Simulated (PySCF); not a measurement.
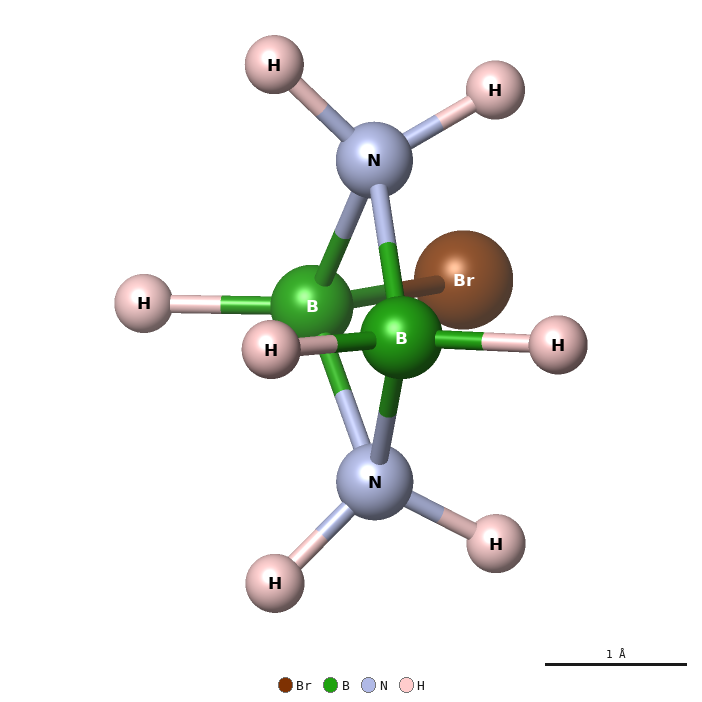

Rendered structure (ball-and-stick style). Every bond is drawn as one stick, whatever its order.

Computed geometry: PBE0-D3(BJ)/def2-SVP optimisation. No frequency run is at hand to confirm it as a minimum.

Describe the molecule.

The molecule is B2BrH7N2. Its SMILES string is `Br[BH-]1[NH2+][BH2-][NH2+]1`. Independent rings (smallest set): 1 of 4 members. Among its groups: B–H bond. This geometry has Cs symmetry.

More results for the same structure follow; atom numbers are the same in all pictures, views and colours differ.

Shape

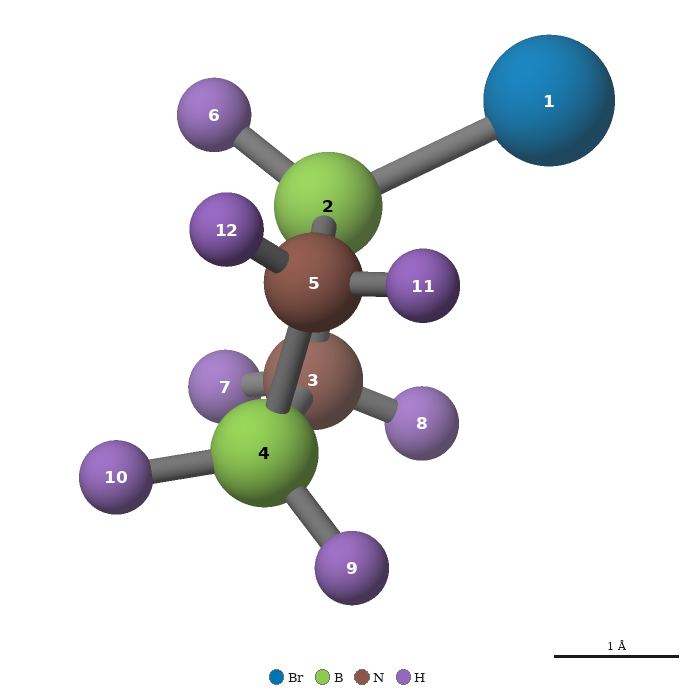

The atoms are numbered. No frequency run is at hand to confirm it as a minimum.

Which bond is the longest?

Answer. Br1–B2, 2.002 Å.

What is the dihedral angle N5–B2–N3–B4?

Answer. 10° in size, that is syn (eclipsed).

Electronic properties

No frequency run is at hand to confirm it as a minimum. Method: CAM-B3LYP/def2-SVPD in dimethylsulfoxide (IEF-PCM) (PySCF 2.14.0). Excitations: vertical, linear response.

Predict the main results.

- dipole moment: 2.36 D
- HOMO energy (Kohn–Sham orbital): −9.00 eV
- LUMO energy (Kohn–Sham orbital): 0.98 eV
- HOMO–LUMO gap: 9.98 eV
- mean static polarisability: 92.5 bohr³
- lowest vertical singlet excitation: 7.14 eV
- its oscillator strength: 0.079
- brightest of the 6 lowest singlets: 7.37 eV
- its oscillator strength: 0.11

NMR shielding

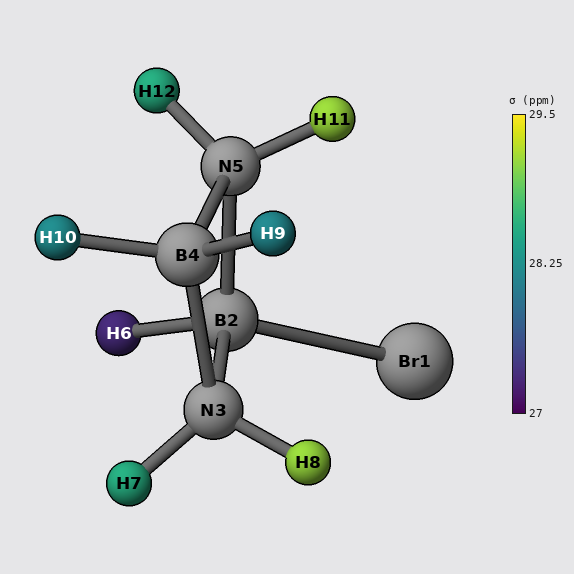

Atoms are coloured by their isotropic NMR shieldings (H only, the others grey). No frequency run is at hand to confirm it as a minimum. Properties computed with GIAO PBE0/pcSseg-1 NMR shielding, non-relativistic, IEF-PCM dichloromethane (PySCF 2.14.0).

Which H atom is the most shielded (lowest chemical shift)?

Answer. H8, H11 (29.11 to 29.13 ppm).

Which H atom is the least shielded (highest chemical shift)?

Answer. H6 (27.30 ppm).

How wide is the range of H shifts?

Answer. 1.83 ppm.

List the isotropic NMR shieldings of the H atoms.

```json
{"atom": "H6", "σ (ppm)": "27.30"}
{"atom": "H7", "σ (ppm)": "28.56"}
{"atom": "H8", "σ (ppm)": "29.11"}
{"atom": "H9", "σ (ppm)": "28.16"}
{"atom": "H10", "σ (ppm)": "28.21"}
{"atom": "H11", "σ (ppm)": "29.13"}
{"atom": "H12", "σ (ppm)": "28.56"}
```

Ring current

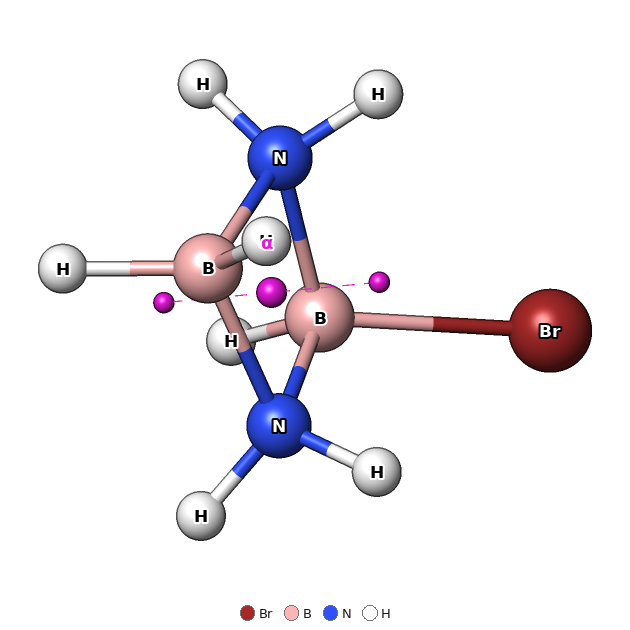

The small points mark where nucleus-independent chemical shifts (NICS) were computed: at the centre of each lettered ring and 1 Å above and below it. No frequency run is at hand to confirm it as a minimum. Method: GIAO PBE0/pcSseg-1 NMR shielding, non-relativistic, IEF-PCM dimethylsulfoxide (PySCF 2.14.0).

Give NICS(0), NICS(1) and the out-of-plane component NICS(1)zz for each ring (means of the two sides).

| ring | members | NICS(0) | NICS(1) | NICS(1)zz |
| --- | --- | --- | --- | --- |
| α | B2N2 | −5.0 | −0.9 | 1.7 |

Values in ppm.

Charges

The questions are on Hirshfeld charges. No frequency run is at hand to confirm it as a minimum. Properties computed with PBE0/pcSseg-1 in dichloromethane (IEF-PCM) (PySCF 2.14.0).

Give the Hirshfeld charges atom by atom.

```csv
atom,value (e)
Br1,−0.21
B2,0.09
N3,−0.13
B4,0.03
N5,−0.13
H6,−0.08
H7,0.17
H8,0.15
H9,−0.10
H10,−0.09
H11,0.15
H12,0.17
```

Wall times with 12 atoms in the input: PBE0/pcSseg-1 NMR shielding (2 runs), 7.4 to 8.7 s each; TDDFT CAM-B3LYP/def2-SVPD, 13 s; PBE0-D3(BJ)/def2-SVP geometry optimisation, 18 s. They ran on one thread of AMD EPYC 9R45. This isn't a like-for-like benchmark. The hosts were shared with other jobs, which can slow a run.
